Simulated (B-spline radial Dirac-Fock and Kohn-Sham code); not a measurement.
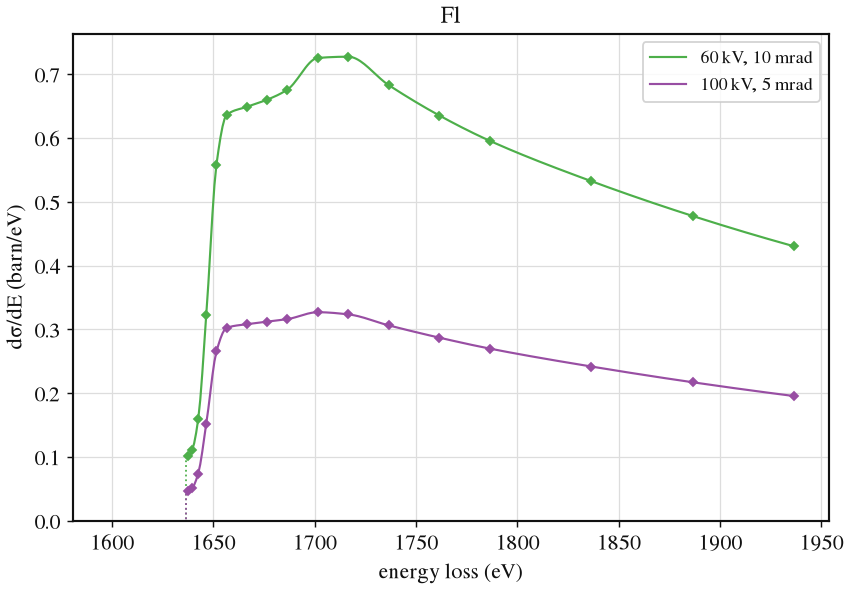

Energy-differential cross section of an inner-shell edge in electron energy loss, for the beam voltage and collection angle in the key. The figure is for neutral Fl, N5 (4d5/2) edge at 1636.6 eV (a computed orbital energy). Level of theory: the first Born approximation on oscillator strengths in a Dirac–Hartree–Slater potential with a Latter tail, continuum alone (no white lines or fine structure); calculated with a B-spline radial code.

What partial cross section goes with a 100 eV window at 60 kV, 10 mrad?

62.2 barn.

What shape has the edge at 60 kV, 10 mrad?

A delayed maximum about 80 eV above the edge; the outgoing f wave must pass a centrifugal barrier.
